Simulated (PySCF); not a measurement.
# Ge$_{2}$H$_{3}$F: EPR calculation

System: Ge$_{2}$H$_{3}$F, multiplicity 3, SMILES [F][Ge][GeH3].
Method: UKS BHandHLYP, IGLO-III on F, def2-TZVP-core on Ge, pcH-1 on H, non-relativistic, mean-field spin-orbit, GIAO (PySCF 2.14.0).

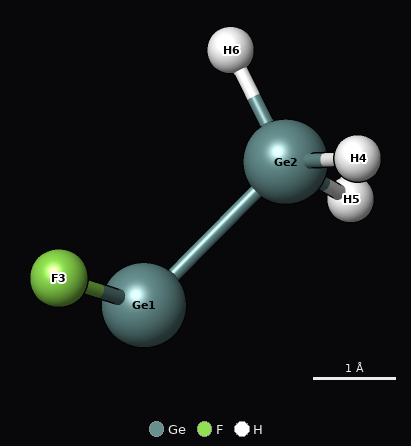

Figure 1. The structure as given in the input (ball-and-stick view, seen at a tilt; atoms are numbered from 1 in the order of the input). Sticks mark near contacts.

The input
```
{"job": {"kind": "epr", "xc": "BHandHLYP"}, "charge": 0, "multiplicity": 3}
Ge     1.509604    -0.975835    -0.155024
Ge    -0.740304     0.058062    -0.033655
F      2.767685     0.198019     0.218697
H     -0.837343     1.204485    -1.056454
H     -1.684855    -1.099974    -0.387673
H     -0.993730     0.583234     1.391008
```

The first line tells a small driver script what to run in PySCF; the rest is the geometry in Å.

Run on 1 CPU thread, shared host.

Command:
```bash
OMP_NUM_THREADS=1 python <driver script> task.json out
```

What the program printed
```
UKS, coarse grid
  cycle   1  E = -4255.46606630  |g| = 1.53e+00
  cycle   2  E = -4255.35547538  |g| = 1.08e+00
  cycle   3  E = -4255.55338220  |g| = 4.60e-01
  cycle   4  E = -4255.60695393  |g| = 8.11e-02
  cycle   5  E = -4255.60802082  |g| = 2.13e-02
  cycle   6  E = -4255.60820007  |g| = 4.04e-03
  cycle   7  E = -4255.60822812  |g| = 2.22e-03
  cycle   8  E = -4255.60823334  |g| = 1.04e-03
  cycle   9  E = -4255.60823580  |g| = 5.58e-04
UKS, final grid
  cycle   1  E = -4255.60824963  |g| = 2.11e-04
  cycle   2  E = -4255.60824970  |g| = 1.45e-04
  cycle   3  E = -4255.60824972  |g| = 7.45e-05
  cycle   4  E = -4255.60824974  |g| = 2.34e-05
  cycle   5  E = -4255.60824974  |g| = 1.61e-05
E = -4255.60824974 Eh   <S^2> = 2.0066 (exact 2.0000)
g shifts (ppm)      1          2          3
  rmc          -174       -174       -174
  gc             26         23        -27
  oz_so      -15963      -1395      -1200
  total      -16110      -1546      -1401
hyperfine (MHz)  atom isotope    a_iso     a_fc   dipolar eigenvalues
    0  73Ge    -133.15    -137.69    -29.43     -2.96     32.38
    1  73Ge     -39.61     -40.33    -16.92      8.13      8.79
    2   19F     118.45     111.30   -119.97     38.68     81.29
    3    1H      44.38      44.36     -2.95      0.15      2.80
    4    1H      -0.29      -0.31     -2.86     -0.82      3.68
    5    1H      44.42      44.40     -2.95      0.15      2.80
zero-field splitting (cm-1)  D = 13.6051  E = 2.7297  (spin-spin 0.1421, spin-orbit 13.6468)
```

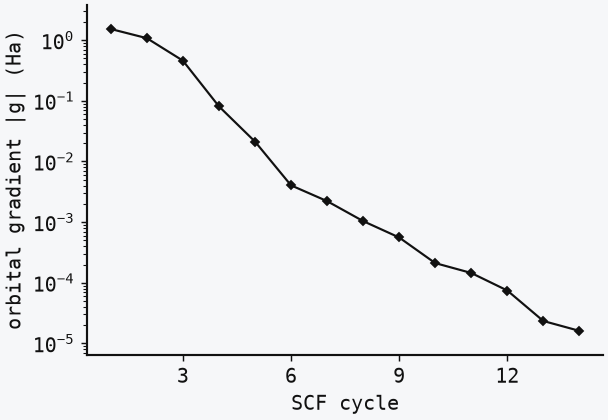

Figure 2. Convergence of the self-consistent field: orbital gradient |g| against the SCF cycle. All cycles printed in the log are drawn one after another.

Summary

| quantity | value |
| --- | --- |
| outcome | converged |
| total energy | −4255.608250 hartree |
| ⟨S²⟩ | 2.007 |
| isotropic g | 1.9960 |
| wall time | 6 min |
| peak memory | 0.85 GiB |

Hardware: one thread of Arm Neoverse N1. The machine was shared with other jobs.
